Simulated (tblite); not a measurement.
## Geometry relaxation of H2O

System: H2O (water).
Method: GFN2-xTB geometry optimisation, gas phase (tblite 0.8.0).

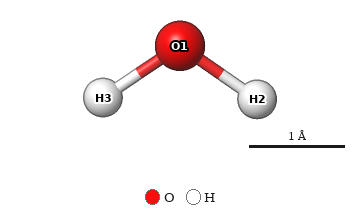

**Figure 1.** The starting structure (ball-and-stick view, seen at a tilt; atoms are numbered from 1 in the order of the input). Bond lengths as drawn: H–O 0.99 Å.

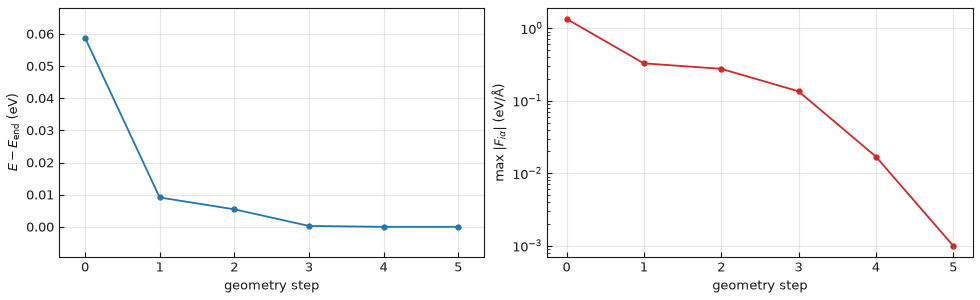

**Figure 2.** Progress of the relaxation, step by step (steps are counted from 0).

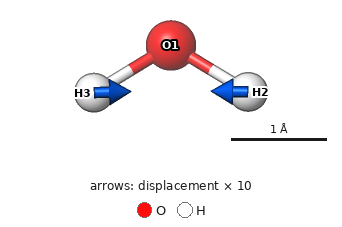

**Figure 3.** The starting structure with the displacements as blue arrows, magnified 10 times (ball-and-stick view, seen at a tilt). The two geometries are laid on each other by the best rigid fit. The largest moves after the best rigid fit, 0.040 Å, are those of H2 and H3. Largest moves by element: H 0.040 Å, O 0.002 Å. Among the contacts that change: O1–H2 0.994 → 0.959 Å. Among the angles that change: H2–O1–H3 109.6° → 107.2°. After 5 geometry steps the energy has fallen by 0.059 eV. Largest force component: 1.3 eV/Å at the start, 0.001 eV/Å at the end. (Atoms are counted from 1 in the order of the input.)

The input that produced these results follows, with the program's output.

The input
```
{"job": {"kind": "relax", "xc": "GFN2-xTB", "basis": "xTB"}, "charge": 0, "multiplicity": 1}
O      0.010300     0.380100    -0.005300
H     -0.805800    -0.186600    -0.023000
H      0.818500    -0.198500     0.003200
```

The first line tells a small driver script what to run in tblite; the rest is the geometry in Å.

Command:
```bash
OMP_NUM_THREADS=1 python <driver script> task.json out
```

Log
```
step      E/eV     max force
  0    -137.91774    1.505
  1    -137.96741    0.342
  2    -137.97109    0.276
  3    -137.97626    0.135
  4    -137.97654    0.017
  5    -137.97654    0.001
```

Trajectory as extended XYZ (Å, eV, eV/Å), 6 frames, from step=0 to step=5
```
3
Properties=species:S:1:pos:R:3:forces:R:3 step=0 energy=-137.91774
O     0.0103    0.3801   -0.0053   -0.0010  -1.3100  -0.0100
H    -0.8058   -0.1866   -0.0230    1.3490   0.6430   0.0270
H     0.8185   -0.1985    0.0032   -1.3480   0.6680  -0.0170
3
Properties=species:S:1:pos:R:3:forces:R:3 step=1 energy=-137.96741
O     0.0103    0.3614   -0.0054    0.0000   0.1880   0.0010
H    -0.7865   -0.1775   -0.0226    0.3280  -0.0960   0.0050
H     0.7993   -0.1890    0.0030   -0.3280  -0.0920  -0.0060
3
Properties=species:S:1:pos:R:3:forces:R:3 step=2 energy=-137.97109
O     0.0103    0.3635   -0.0054    0.0030   0.2760   0.0020
H    -0.7806   -0.1786   -0.0225    0.1660  -0.1400   0.0020
H     0.7933   -0.1900    0.0029   -0.1690  -0.1370  -0.0040
3
Properties=species:S:1:pos:R:3:forces:R:3 step=3 energy=-137.97626
O     0.0103    0.3744   -0.0053    0.0000   0.1350   0.0010
H    -0.7672   -0.1841   -0.0224   -0.0340  -0.0670  -0.0010
H     0.7798   -0.1954    0.0026    0.0340  -0.0680   0.0000
3
Properties=species:S:1:pos:R:3:forces:R:3 step=4 energy=-137.97654
O     0.0103    0.3775   -0.0053    0.0010   0.0170   0.0000
H    -0.7656   -0.1857   -0.0224   -0.0120  -0.0090   0.0000
H     0.7782   -0.1969    0.0026    0.0110  -0.0080   0.0000
3
Properties=species:S:1:pos:R:3:forces:R:3 step=5 energy=-137.97654
O     0.0104    0.3777   -0.0053   -0.0010   0.0010   0.0000
H    -0.7657   -0.1858   -0.0224   -0.0010   0.0000   0.0000
H     0.7783   -0.1970    0.0026    0.0010  -0.0010   0.0000
```

Summary

| quantity | value |
| --- | --- |
| outcome | converged |
| total energy | −137.9765 eV |
| hardware | 1 CPU thread, shared host |
| peak memory | 0.19 GiB |

Timing: the GFN2-xTB geometry optimisation behind this (3 atoms in its input) needed 0.02 s of wall time on one thread of Intel Xeon at 2.8 GHz. The machine was shared with other jobs.
